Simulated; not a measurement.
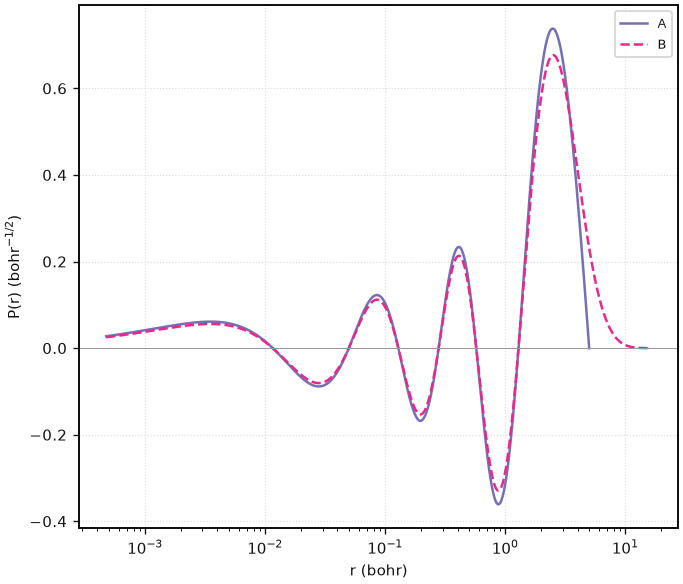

The neutral seaborgium atom in [Rn] 5f14 6d4 7s2 (high spin) was computed in two surroundings: the free atom or ion; the hard spherical wall at 5 bohr. Level of theory: scalar-relativistic Kohn-Sham, PBEsol, spin-polarised, spherical densities, finite nucleus. Computed with the in-house radial solver.

The plot shows P(r) = r R(r) of the 7s up orbital in both runs (large components where relativistic).

Question: Assign A and B.

Answer: A is the hard spherical wall at 5 bohr (⟨r⟩ = 2.63 bohr, eigenvalue −4.44 eV); B is the free atom or ion (⟨r⟩ = 2.94 bohr, eigenvalue −7.50 eV). The tighter surroundings squeeze the orbital.

Run times: of two timed runs behind this, the shorter needed 0.34 s of wall time and the longer 0.39 s, on one thread (processor not recorded).
